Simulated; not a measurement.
# How fast a defect catches an electron: In_Li in LiF

In on a Li site (In_Li) in LiF (Fm3̄m), in a supercell of 64 atoms. It takes up an electron and goes from charge +1 to 0, without light: the energy goes into the lattice (PBE curves).

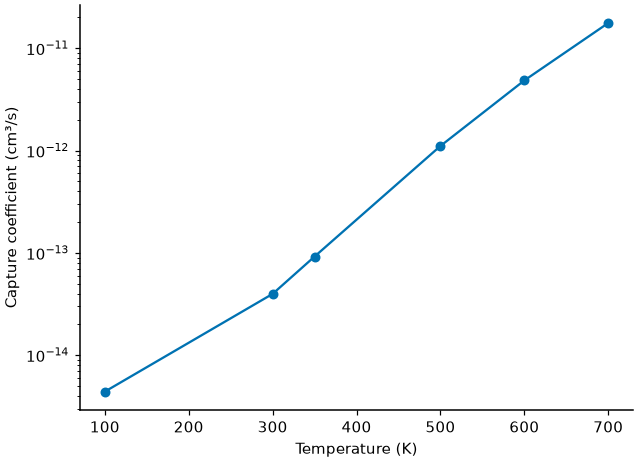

At 300 K the coefficient is 4.0 × 10⁻¹⁴ cm³/s. With 1 × 10¹⁷ such defects per cm³ a free electron would last about 0.00025 s if nothing else caught it; capture with light isn't counted. From 100 to 700 K it changes by a factor of 4000, upwards, as is usual for capture by vibrations. The rate allows for one effective coordinate of the defect and for a long-range polar vibration of the host, which can carry much of it. In PBE each capture sets 4.37 eV free, which goes into vibrations; as the gap is too small there, the true figure may well be larger. Such rates depend exponentially on the curves, so errors of a power of ten or more are common, and a semilocal functional misplaces the level.

Unless a measurement is named, the values are calculated.

Wall times in the study that this comes from, which may hold more runs than are used here, all on 4 threads of Arm Neoverse V2, shared host:

| run | level | formula | atoms | charge | k-mesh | cutoff | runs | wall time |
| --- | --- | --- | --- | --- | --- | --- | --- | --- |
| relaxation of atoms | PBE | Li31InF32 | 64 | 0 | 1×1×1 | 420 eV | 1 | 18 s |
| relaxation of atoms | PBE, spin-polarised | Li31InF32 | 64 | +1 | 1×1×1 | 420 eV | 1 | 22 s |
| SCF | PBE | LiF | 8 | 0 | 2×2×2 | 420 eV | 1 | 0.28 s |
| SCF, from a saved state | PBE | Li31InF32 | 64 | 0 | 1×1×1 | 420 eV to 820 eV | 15 | 1.9 to 11 s each |
| SCF and fields at the nuclei, from a saved state | PBE, spin-polarised | Li31InF32 | 64 | +1 | 1×1×1 | 420 eV | 1 | 10 s |
| SCF and bands | PBE | LiF | 8 | 0 | 2×2×2 | 420 eV | 1 | 1.4 s |
| SCF, from a saved state | PBE, spin-polarised | Li31InF32 | 64 | 0 to +1 | 1×1×1 | 420 eV | 29 | 1.1 to 13 s each |
| relaxation of atoms, from a saved state | PBE, spin-polarised | Li31InF32 | 64 | 0 | 1×1×1 | 420 eV | 1 | 47 s |
| phonons of some atoms, from a saved state | PBE, spin-polarised | Li31InF32 | 64 | 0 | 1×1×1 | 420 eV | 1 | 2.7 min |
| SCF | PBE | Li31InF32 | 64 | 0 | 1×1×1 | 820 eV | 1 | 12 s |
| SCF and bands | PBE | LiF | 2 | 0 | 12×12×12 | 420 eV | 1 | 0.57 s |
| SCF and states at listed k-points, from a saved state | PBE | LiF | 2 | 0 | 12×12×12 | 420 eV | 1 | 0.28 s |
| capture-carriers (post-processing) | PBE | Li31InF32 | 64 | 0 | – | – | 1 | 1 s |

Each time is that of one step. Some steps read the files of earlier runs, which need not all be listed here.
